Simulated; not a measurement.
# 1T-HgBrI monolayer in a perpendicular field

Aim: how the 1T-HgBrI monolayer screens a field along its normal, and what the field does to its bands. A positive field points along +c.

Calculated with an electronic-structure code; plane-wave DFT, PBE-D3(BJ), built-in PAW.

## 1. Set-up

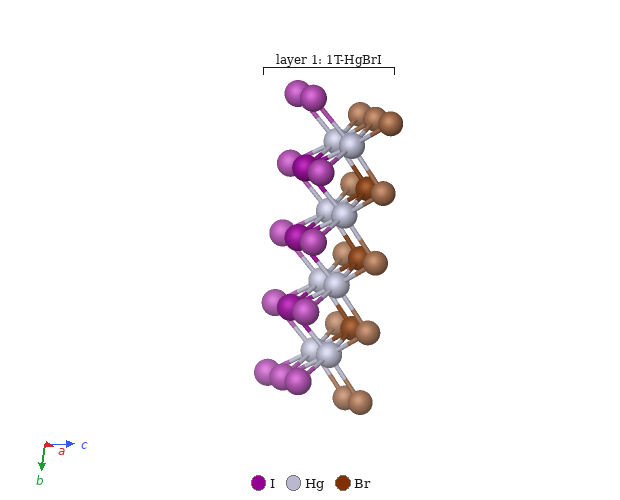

The starting structure, seen from the side, with the c axis across the page (iodine purple, mercury light grey, bromine brown). 1×3×1 cells are drawn. Some periodic images of atoms are drawn too.

The cell holds 3 atoms: 1 I, 1 Hg and 1 Br. Its edges and angles: a = 3.576 Å, b = 3.576 Å, c = 37.047 Å, α = 90.0°, β = 90.0°, γ = 120.0°. Vacuum lies along c.

## 2. Relaxing the slab

The starting cell is a guess, so the in-plane lattice and the atoms are relaxed first, with the slab cut off from its images along the normal.

input.yaml reads:

```yaml
crystal:
  lattice:
    - [3.575914, 0.0, 0.0]
    - [-1.787957, 3.0968323657, 0.0]
    - [0.0, 0.0, 37.0467907673]
  atoms:
    - { symbol: I, position: [0.6666666667, 0.3333333333, 0.4588791538] }
    - { symbol: Hg, position: [0.0, 0.0, 0.5043243863] }
    - { symbol: Br, position: [0.3333333333, 0.6666666667, 0.5411208462] }
  periodic: [true, true, false]
kpoints:
  mp_grid: { grid: [12, 12, 1] }
hamiltonian:
  xc: pbe
  dispersion: d3bj
scf:
  occupations: { method: fermi_dirac, width: 0.05 }
  convergence: { dr2_threshold: 1.0e-09 }
relax:
  f_tol: 0.004
  max_steps: 90
  cell: {}
output:
  write_potential: true
  write_density: true
  volumetric_format: npy
```

Run with:

```sh
$ dft run input.yaml --threads 2 --pin off --max-ram 3072MiB --backend cpu --events-out ev --progress --plain --runs-dir out
```

Numbers of over 12 decimals in the logs are rounded to 6 here.

What it wrote:

```text
Warning: relax.cell: scf.convergence.dr2_threshold = 1e-9 eV is looser than the 1.76243804535e-10 eV advised for a relaxation that steers and ends on the stress (1e-10 eV for each atom of the cell: 3, times the square of relax.cell.stress_2d_tol = 0.05 N/m over 13.0 Å (the atoms' height at the walk's start and 5 Å past either face), 3.832e-2 GPa, over a crystal's default 0.05). What an SCF threshold leaves in a stress goes as its square root, and in the free energy as the threshold itself, and one threshold admits the most on a small cell: [figures from the program's tests cut] Set scf.convergence.dr2_threshold to 1.76243804535e-10 eV or tighter. [rest of the remark cut]
Engine: dft, x86_64-unknown-linux-gnu
Pseudopotentials: kind: paw
Pseudopotential: I, paw, valence charge 17, recommended cutoff 420 eV (normal), I.paw
Pseudopotential: Hg, paw, valence charge 20, recommended cutoff 420 eV (normal), Hg.paw
Pseudopotential: Br, paw, valence charge 7, recommended cutoff 420 eV (normal), Br.paw
Functional definition: PBE
  parameter kappa = 0.804
  parameter beta = 0.066725
  exchange = pbe_x(kappa = kappa, mu = beta*pi^2/3)
  correlation = pbe_c(beta = beta)
Crystal: 3 atoms, lattice volume = 410.256 Å³
Basis set: ecut = 420 eV, 7893 PW (Γ), exchange–correlation on 48×48×500 points (8 copies of the dense FFT grid, shifted against one another)
Bands: 27, of which v1, the nominal top of the filled ones, is band 22 counted from 1 (21 counted from 0)
Symmetry: 6 space group operations
Space group: P3m1 (ITA 156), of the structure as read, at distance tolerance 7.4e-5 Å
k-points: 19 of 144 (time reversal used)
Non-local potential: I, projectors of the file, l = 0: 2, l = 1: 2, l = 2: 2, l = 3: 2
Non-local potential: Hg, projectors of the file, l = 0: 3, l = 1: 2, l = 2: 2, l = 3: 1
Non-local potential: Br, projectors of the file, l = 0: 2, l = 1: 2, l = 2: 2
PAW form: soft (Blöchl's): semilocal exchange-correlation on the pseudo side does not see the compensation charge
PAW one-centre angular grid: I, 590 points (default); XC on 64 Gauss nodes
PAW one-centre angular grid: Hg, 590 points (default); XC on 64 Gauss nodes
PAW one-centre angular grid: Br, 110 points (default); XC on 64 Gauss nodes
Initial density: superposition of atomic densities (neutral atoms: chi_scale 0, normalization atom), corrected by the library's trained network
Initial wavefunctions: pseudopotential atomic-orbital guess
Functional: x = pbe(κ = 0.804, μ = 0.219515), c = pbe(β = 0.066725)
SCF iter   1: F=—  HF=-24108.244343 eV  |F-HF|=—  |Δ(HF+E_count)|=         —  Δρ=1.00e-3  dr2=8.66e-3  ethr=1.77e-3  ⟨swp⟩=19.8  Hψ=5036  notcnv=0
preconditioner: auto → Resta (q_TF=auto, 1.881 Å⁻¹)  ε∞=1.6  [insulator: Δε(μ)=1.092 eV  Ē_g=12.118 eV  σ=0.050 eV  W_gap=1.00  n_scr=22 (ndim 8)  ℏωp=9.3 eV  f_vac=0.809  D(μ)=0.00/eV (n_scr^D=0)  ε∞_Penn≈1.6  vacuum switching on, ρ_ref=1.1e-2 e/Å³]
SCF iter   2: F=—  HF=-24108.249150 eV  |F-HF|=—  |Δ(HF+E_count)|=   4.81e-3  Δρ=6.11e-4  dr2=1.05e-2  ethr=1.97e-5  ⟨swp⟩=4.2  Hψ=1616  notcnv=0  defer=12
SCF iter   3: F=—  HF=-24108.248121 eV  |F-HF|=—  |Δ(HF+E_count)|=   1.03e-3  Δρ=3.23e-4  dr2=1.56e-3  ethr=1.97e-5  ⟨swp⟩=4.3  Hψ=1114  notcnv=0  defer=12
SCF iter   4: F=—  HF=-24108.248162 eV  |F-HF|=—  |Δ(HF+E_count)|=   4.10e-5  Δρ=1.45e-4  dr2=1.44e-4  ethr=3.55e-6  ⟨swp⟩=3.1  Hψ=911  notcnv=0  defer=12
SCF iter   5: F=—  HF=-24108.248207 eV  |F-HF|=—  |Δ(HF+E_count)|=   4.56e-5  Δρ=4.97e-5  dr2=7.37e-6  ethr=3.27e-7  ⟨swp⟩=3.3  Hψ=1067  notcnv=0  defer=12
SCF iter   6: F=—  HF=-24108.248195 eV  |F-HF|=—  |Δ(HF+E_count)|=   1.23e-5  Δρ=1.59e-5  dr2=7.99e-7  ethr=1.68e-8  ⟨swp⟩=3.4  Hψ=1229  notcnv=0  defer=12
SCF iter   7: F=—  HF=-24108.248174 eV  |F-HF|=—  |Δ(HF+E_count)|=   2.13e-5  Δρ=4.16e-6  dr2=6.22e-8  ethr=1.81e-9  ⟨swp⟩=3.2  Hψ=974  notcnv=0  defer=12
SCF iter   8: F=—  HF=-24108.248174 eV  |F-HF|=—  |Δ(HF+E_count)|=   1.61e-7  Δρ=9.39e-7  dr2=3.55e-9  ethr=1.41e-10  ⟨swp⟩=3.2  Hψ=1082  notcnv=0  defer=12
SCF iter   9: F=-24108.248174 eV  HF=-24108.248174 eV  |F-HF|=1.95e-9  |Δ(HF+E_count)|=   2.08e-8  Δρ=2.07e-7  dr2=1.59e-10  ethr=2.27e-12  ⟨swp⟩=13.6  Hψ=4339  notcnv=0
SCF 1 converged in 9 iterations: F = -24108.248174 eV  dr2 = 1.59e-10
  greatest PAW one-centre occupation: 1.000 electrons in one spin orbital (limit 2), on the Hg atom at site 1 (counted from 0), in its partial waves of l = 0
relax step   1: F+E_penalty+E_count = -24108.24817392 eV  Δ(F+E_penalty+E_count) = +0.000e0 eV  max|allowed force component| = 5.242e0 eV/Å  Δτ_max = 0.0000 Å  P = +25.825 N/m  Ω = 410.256 Å³  fix = [c, alpha, beta]  reactions: c +0.000 N/m  (9 SCF iters, accepted)
Crystal: 3 atoms, lattice volume = 421.465 Å³
Basis set: ecut = 420 eV, 8127 PW (Γ), exchange–correlation on 48×48×500 points (8 copies of the dense FFT grid, shifted against one another)
Initial density: handed on by an earlier stage of this run
Initial wavefunctions: those handed on with the density
iter 1 solved again at ethr=5.80e-5 eV; its pass at ethr=3.10e-3 eV (dr2=2.55e-2 eV) is discarded
SCF iter   1: F=—  HF=-24109.915071 eV  |F-HF|=—  |Δ(HF+E_count)|=         —  Δρ=2.84e-3  dr2=2.55e-2  ethr=5.80e-5  ⟨swp⟩=3.6  Hψ=4563  notcnv=0
preconditioner: auto → Resta (q_TF=auto, 1.872 Å⁻¹)  ε∞=1.6  [insulator: Δε(μ)=0.631 eV  Ē_g=11.501 eV  σ=0.050 eV  W_gap=1.00  n_scr=22 (ndim 8)  ℏωp=9.2 eV  f_vac=0.799  D(μ)=0.00/eV (n_scr^D=0)  ε∞_Penn≈1.6  vacuum switching on, ρ_ref=9.6e-3 e/Å³]
SCF iter   2: F=—  HF=-24109.909930 eV  |F-HF|=—  |Δ(HF+E_count)|=   5.14e-3  Δρ=1.35e-3  dr2=6.34e-3  ethr=5.79e-5  ⟨swp⟩=3.1  Hψ=1049  notcnv=0  defer=4
SCF iter   3: F=—  HF=-24109.910568 eV  |F-HF|=—  |Δ(HF+E_count)|=   6.38e-4  Δρ=6.82e-4  dr2=1.03e-2  ethr=1.44e-5  ⟨swp⟩=3.8  Hψ=1184  notcnv=0  defer=4
SCF iter   4: F=—  HF=-24109.909451 eV  |F-HF|=—  |Δ(HF+E_count)|=   1.12e-3  Δρ=2.68e-4  dr2=4.23e-4  ethr=1.44e-5  ⟨swp⟩=2.8  Hψ=834  notcnv=0  defer=4
SCF iter   5: F=—  HF=-24109.909507 eV  |F-HF|=—  |Δ(HF+E_count)|=   5.63e-5  Δρ=8.64e-5  dr2=3.72e-5  ethr=9.62e-7  ⟨swp⟩=3.1  Hψ=940  notcnv=0  defer=4
SCF iter   6: F=—  HF=-24109.909516 eV  |F-HF|=—  |Δ(HF+E_count)|=   9.52e-6  Δρ=3.07e-5  dr2=4.32e-6  ethr=8.47e-8  ⟨swp⟩=3.1  Hψ=970  notcnv=0  defer=4
SCF iter   7: F=—  HF=-24109.909481 eV  |F-HF|=—  |Δ(HF+E_count)|=   3.56e-5  Δρ=8.22e-6  dr2=6.56e-7  ethr=9.82e-9  ⟨swp⟩=3.1  Hψ=1018  notcnv=0  defer=6
SCF iter   8: F=—  HF=-24109.909481 eV  |F-HF|=—  |Δ(HF+E_count)|=   1.58e-8  Δρ=3.11e-6  dr2=2.75e-8  ethr=1.49e-9  ⟨swp⟩=3.5  Hψ=1044  notcnv=0  defer=6
[...]
relax step   9: F+E_penalty+E_count = -24111.12664810 eV  Δ(F+E_penalty+E_count) = -3.062e-5 eV  max|allowed force component| = 2.968e-4 eV/Å  Δτ_max = 0.0025 Å  P = -0.001 N/m  Ω = 543.593 Å³  energy of the carried Pulay correction = -5.290e-3 eV  fix = [c, alpha, beta]  reactions: c -0.000 N/m  (6 SCF iters, accepted)
relax step  10: F+E_penalty+E_count = -24111.15599762 eV  Δ(F+E_penalty+E_count) = -2.935e-2 eV  max|allowed force component| = 7.820e-4 eV/Å  Δτ_max = 0.0000 Å  P = +0.592 N/m  Ω = 543.593 Å³  fix = [c, alpha, beta]  reactions: c +0.000 N/m  stress off target by 5.92e-1 N/m on what of the cell is left free  SCF on the basis re-selected at this cell (its energy is not comparable with the rows above)  (11 SCF iters)
relax step  11: F+E_penalty+E_count = -24111.16363554 eV  Δ(F+E_penalty+E_count) = -7.638e-3 eV  max|allowed force component| = 7.662e-3 eV/Å  Δτ_max = 0.0236 Å  P = +0.222 N/m  Ω = 555.419 Å³  energy of the carried Pulay correction = -3.234e-4 eV  fix = [c, alpha, beta]  reactions: c +0.000 N/m  (8 SCF iters, accepted)
relax step  12: F+E_penalty+E_count = -24111.16472861 eV  Δ(F+E_penalty+E_count) = -1.093e-3 eV  max|allowed force component| = 7.326e-4 eV/Å  Δτ_max = 0.0122 Å  P = +0.012 N/m  Ω = 562.215 Å³  energy of the carried Pulay correction = -5.105e-4 eV  fix = [c, alpha, beta]  reactions: c +0.000 N/m  (9 SCF iters, accepted)
iter 1 solved again at ethr=2.29e-6 eV; its pass at ethr=3.10e-3 eV (dr2=1.01e-3 eV) is discarded
SCF iter   1: F=—  HF=-24111.154585 eV  |F-HF|=—  |Δ(HF+E_count)|=         —  Δρ=1.77e-4  dr2=4.82e-6  ethr=2.29e-6  ⟨swp⟩=4.2  Hψ=5939  notcnv=0
eigensolver tolerance schedule: the retry pair's looser diagonalisation over-reported the residual by 207.87 of it (diagonalisation noise at 0.18 of the residual, at the tolerance the schedule requests for it); recorded, not acted on — ethr = c·dr2/N_el stays at c = 1.0e-1
preconditioner: auto → Resta (q_TF=auto, 1.784 Å⁻¹)  ε∞=1.6  [insulator: Δε(μ)=1.573 eV  Ē_g=10.540 eV  σ=0.050 eV  W_gap=1.00  n_scr=50 (ndim 8)  ℏωp=8.0 eV  f_vac=0.806  D(μ)=0.00/eV (n_scr^D=0)  ε∞_Penn≈1.6  vacuum switching on, ρ_ref=8.1e-3 e/Å³]
SCF iter   2: F=—  HF=-24111.161623 eV  |F-HF|=—  |Δ(HF+E_count)|=   7.04e-3  Δρ=8.85e-5  dr2=1.27e-6  ethr=1.10e-8  ⟨swp⟩=4.1  Hψ=1427  notcnv=0
SCF iter   3: F=—  HF=-24111.164730 eV  |F-HF|=—  |Δ(HF+E_count)|=   3.11e-3  Δρ=2.23e-5  dr2=1.73e-6  ethr=2.89e-9  ⟨swp⟩=3.7  Hψ=1056  notcnv=0
SCF iter   4: F=—  HF=-24111.165054 eV  |F-HF|=—  |Δ(HF+E_count)|=   3.24e-4  Δρ=9.78e-6  dr2=4.40e-7  ethr=2.89e-9  ⟨swp⟩=3.1  Hψ=792  notcnv=0
SCF iter   5: F=—  HF=-24111.165157 eV  |F-HF|=—  |Δ(HF+E_count)|=   1.03e-4  Δρ=3.46e-6  dr2=2.11e-8  ethr=1.00e-9  ⟨swp⟩=2.2  Hψ=618  notcnv=0
SCF iter   6: F=—  HF=-24111.165183 eV  |F-HF|=—  |Δ(HF+E_count)|=   2.59e-5  Δρ=8.68e-7  dr2=1.50e-9  ethr=4.79e-11  ⟨swp⟩=3.1  Hψ=911  notcnv=0
iter 7 met the thresholds in force, and the SCF goes on: an eigenvalue changes by 18.42 meV, over its tolerance of 1.04 meV (output.eigenvalues, Limitations)
SCF iter   7: F=-24111.165186 eV  HF=-24111.165186 eV  |F-HF|=2.64e-7  |Δ(HF+E_count)|=   2.93e-6  Δρ=1.96e-7  dr2=1.40e-10  ethr=2.27e-12  ⟨swp⟩=22.1  Hψ=4670  notcnv=0
SCF iter   8: F=-24111.165186 eV  HF=-24111.165186 eV  |F-HF|=1.09e-8  |Δ(HF+E_count)|=   2.53e-7  Δρ=4.51e-8  dr2=8.56e-12  ethr=1.00e-12  ⟨swp⟩=10.3  Hψ=3340  notcnv=0
the search or the solves at the SCF's close seem to have found levels that the self-consistency loop had missed (the run counts 1). By its estimate they hold under 1e-12 electrons; where the run keeps them, the occupations were computed again with them
SCF 13 converged in 8 iterations: F = -24111.165186 eV  dr2 = 8.56e-12
relax step  13: F+E_penalty+E_count = -24111.16518591 eV  Δ(F+E_penalty+E_count) = -4.573e-4 eV  max|allowed force component| = 7.263e-4 eV/Å  Δτ_max = 0.0000 Å  P = +0.008 N/m  Ω = 562.215 Å³  fix = [c, alpha, beta]  reactions: c +0.000 N/m  stress off target by 7.97e-3 N/m on what of the cell is left free  SCF on the basis re-selected at this cell (its energy is not comparable with the rows above)  (8 SCF iters)
basis re-selected at this cell: Δ(F+E_penalty+E_count) = -4.573e-4 eV, ΔP = -0.004 N/m vs the last step (what re-selecting the basis moved, of the pressure what is left beyond the Pulay correction that the steps carried, after the strain that the cell walked since its last selection, with what the two solves' SCF thresholds leave and, on support functions, any second-order correction that the steps lacked; it is no m [...]
WARN: The output density's exchange-correlation potential varies sharply where the density is thin. Do not read a vacuum level from v_tot or v_xc, or from such a field of the output density. On a cell that repeats whose density bears no net charge and no dipole along the vacuum's axis use v_es (v_loc + v_h of the components); under efield.dipole_correction with no amplitude use v_es + v_field, which holds any externa [...]
SCF converged after 8 iterations
an eigenvalue changed by more than its tolerance at an iteration that met the thresholds in force, so the SCF went on 1 time: the last check found none over its tolerance
Free energy (F): -24111.165186 eV
Harris-Foulkes:  -24111.165186 eV  (|F-HF|=1.09e-8)
Internal energy: -24111.165186 eV  (E = F + TS)
E sigma→0 (E₀):  -24111.165186 eV
Entropy (-TS):   -0.000000 eV (-0.000 meV/atom)
Fermi energy:    -5.467928 eV
--- Per-component energies (eV) ---
  E_band       = -1447.415314
  E_kinetic    = 923.103955
  E_local      = -94989.938559  (includes V_loc(G=0)·N_el)
  E_nonlocal   = 53.572512
  E_hartree    = 46962.606241
  E_xc         = -610.575905
  E_vxc        = -491.284935  (∫ρ·V_xc dr)
  E_paw        = -17007.143920  (= ΣΔE_a)
  E_vpaw       = -868.081863  (= ΣTr[D̂ρ^β])
  E_aug_tail   = 0.000932  (compensation charges beyond the density's cutoff)
  E_ewald      = 40557.885330
  E_disp       = -0.675774  (pairwise vdW)
  E_smearing   = -0.000000  (= −TS)
  E_closure    = 0.000000  (closes the sum)
  Σ components = -24111.165186   (vs F -24111.165186, Δ=0.00e0)
--- Forces (eV/Å), atoms counted from 1 ---
  atom   1  I      0.00000000     0.00000000     0.00002206
  atom   2  Hg    -0.00000000     0.00000000    -0.00072633
  atom   3  Br    -0.00000000    -0.00000000     0.00070427
  max |Σ_I F_I| component: 5.57e-9 eV/Å
--- 2D stress c σ (N/m, compression-positive) ---
        0.007968       0.000000       0.000000
        0.000000       0.007968       0.000000
        0.000000       0.000000       0.000000
  P = ½ c Tr σ = 0.0080 N/m
--- Band table (eV; the first three rows and the last of 19) ---
  k-point 0: bands = [... 18 lower, -7.3211, -7.3211, -6.2608, -6.2608, -4.5674, -1.7324, -0.5966, -0.1182, ... 1 higher]
  k-point 1: bands = [... 18 lower, -7.4860, -7.3631, -6.5145, -6.2976, -4.3959, -1.4619, -0.5944, -0.1481, ... 1 higher]
  k-point 2: bands = [... 18 lower, -7.4860, -7.4704, -7.0181, -6.3827, -4.1281, -1.1159, -0.5283, -0.0335, ... 1 higher]
  k-point 18: bands = [... 18 lower, -8.6813, -8.5679, -7.1702, -6.8676, -4.1772, -0.3089, 0.2238, 1.2928, ... 1 higher]
  the weakly bound empty levels are not read free of the cell's end (no_gap_told)
--- Relaxed structure (11 steps of the walk, 10 accepted, 2 SCFs on fresh bases) ---
  F+E_penalty+E_count = -24111.16518591 eV   max|allowed force component| = 7.263e-4 eV/Å   (the final SCF, on the basis selected at the relaxed cell)
  cell:  # Å, volume = 562.2151 Å³
    - [4.186110, 0, 0]
    - [-2.093055, 3.625278, 0]
    - [0, 0, 37.0467907673]
  atoms:
    - { symbol: I, position: [0.666667, 0.333333, 0.455164] }
    - { symbol: Hg, position: [0, 0, 0.503457] }
    - { symbol: Br, position: [0.333333, 0.666667, 0.545704] }
```

The job ended after 57 s (2 threads of AMD EPYC 9R45, shared host; peak memory 0.89 GiB; 1.9 min of CPU time).

Step by step:

| step | energy less that of the first step (eV) | largest force component (eV/Å) | volume (Å³) |
| --- | --- | --- | --- |
| 1 | 0.0000 | 5.2418 | 410.26 |
| 2 | -1.6613 | 2.4441 | 421.47 |
| 3 | -2.4994 | 0.9130 | 462.96 |
| 4 | -2.8100 | 0.2831 | 506.33 |
| 5 | -2.8774 | 0.0623 | 539.52 |
| 6 | -2.8784 | 0.0314 | 543.83 |
| 7 | -2.8784 | 0.0148 | 543.69 |
| 8 | -2.8785 | 0.0120 | 543.39 |
| 9 | -2.8785 | 0.0003 | 543.59 |
| 10* | -2.9078 | 0.0008 | 543.59 |
| 11 | -2.9155 | 0.0077 | 555.42 |
| 12 | -2.9166 | 0.0007 | 562.22 |
| 13* | -2.9170 | 0.0007 | 562.22 |

Relaxation steps marked * repeat the geometry before them on a plane-wave basis chosen anew for their cell, so energy and pressure can jump there. Relaxation step 8 was tried and not accepted.

Forces are held to the 6 operations that the run works with; a distortion that breaks them can't arise in this run.

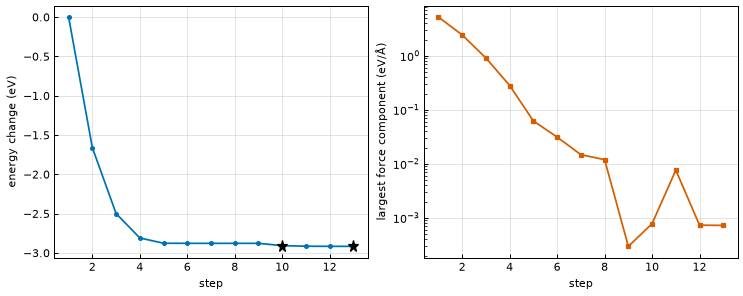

Energy and largest force along the relaxation. Stars mark steps on a basis chosen anew.

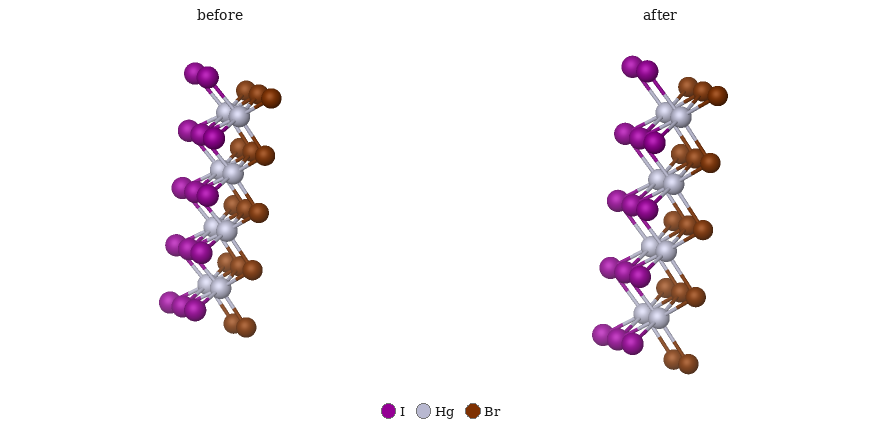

Before and after, at one scale.

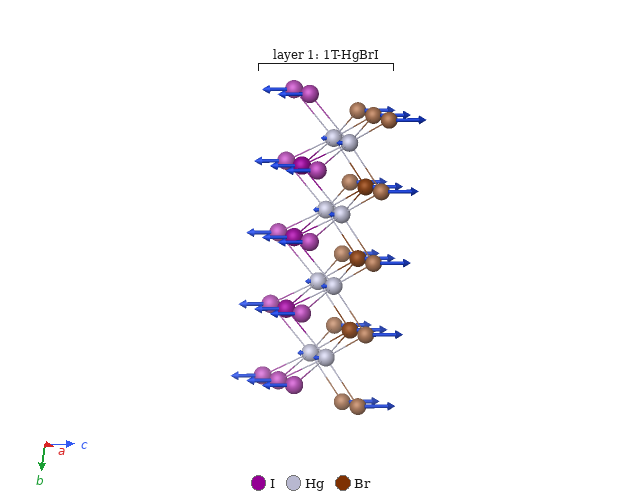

Displacements in the relaxation, exaggerated, measured against the changing cell; the longest in the cell stands for 0.17 Å. 1×3×1 cells are drawn. Some periodic images of atoms are drawn too.

| cell as run | before | after | change |
| --- | --- | --- | --- |
| a (Å) | 3.576 | 4.186 | +17.1 % |
| b (Å) | 3.576 | 4.186 | +17.1 % |

The atoms that moved most (Å, along periodic axes as changes of fractional coordinates times the final cell, across vacuum about the mean position):

| atom | dx | dy | dz | length |
| --- | --- | --- | --- | --- |
| Br3 | 0.000 | 0.000 | 0.170 | 0.170 |
| I1 | 0.000 | 0.000 | -0.138 | 0.138 |
| Hg2 | 0.000 | 0.000 | -0.032 | 0.032 |

The relaxed structure:

```xyz
3
Lattice="4.1861 0.0000 0.0000 -2.0931 3.6253 0.0000 0.0000 0.0000 37.0468" Properties=species:S:1:pos:R:3
I     2.0931    1.2084   16.8624
Hg    0.0000    0.0000   18.6515
Br    0.0000    2.4169   20.2166
```

The lattice constant a goes from 3.576 to 4.186 Å.

(Continued in part 2 of 2.)

[Logs are printed without paths, hosts, clocks, repeated set-up lines and the standing remarks that a program may print on its own settings, such as how far it seeks lower states.]

[Hosts, paths, dates, database ids (printed as entryN), source tags and the programs' standing remarks are cut or masked in the printed files.]

[Maps of the electrostatic potential energy from the program leave out the sawtooth potential of an applied field or a dipole correction, so their vacuum need not be flat; planar profiles and work functions include it.]
